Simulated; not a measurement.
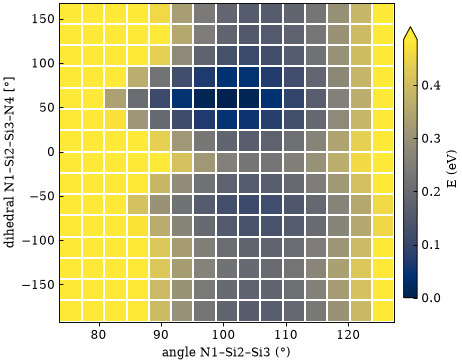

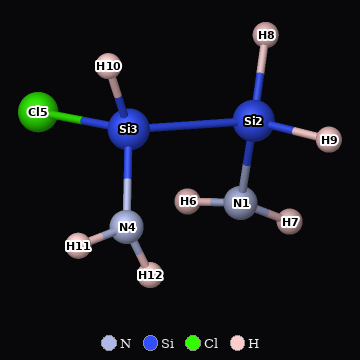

Energy landscape of ClH7N2Si2, SMILES N[SiH2][SiH](N)Cl. 
- Coordinates scanned: (1) angle N1–Si2–Si3; (2) dihedral N1–Si2–Si3–N4.
- Nothing is relaxed (all other coordinates rigid).
- Grid: 15 × 15 points.
- Energies: eV, counted from the lowest grid point.
- Energies and slopes of some neighbouring points disagree (a jump in structure or state, or too coarse a mesh).
- Theory: RKS PBE0-D4/def2-SVP.

Drawn: one coloured cell a grid point, one colour for all values above the top of the scale. The second picture is the structure at the lowest point.

Q: Summarise what can be read from the map.

A: The lowest grid point is at angle N1–Si2–Si3 = 100.5°, dihedral N1–Si2–Si3–N4 = 60°. Some other grid points that lie below all their computed neighbours, which need not make them true minima: angle N1–Si2–Si3 = 104.1°, dihedral N1–Si2–Si3–N4 = −60° (0.11 eV higher). The highest grid point, angle N1–Si2–Si3 = 75.5°, dihedral N1–Si2–Si3–N4 = 108°, lies 2.07 eV above the lowest.

Time for the 225 points that were run: 16 min on 1 thread of Intel(R) Xeon(R) Platinum 8488C (Sapphire Rapids) (shared host).
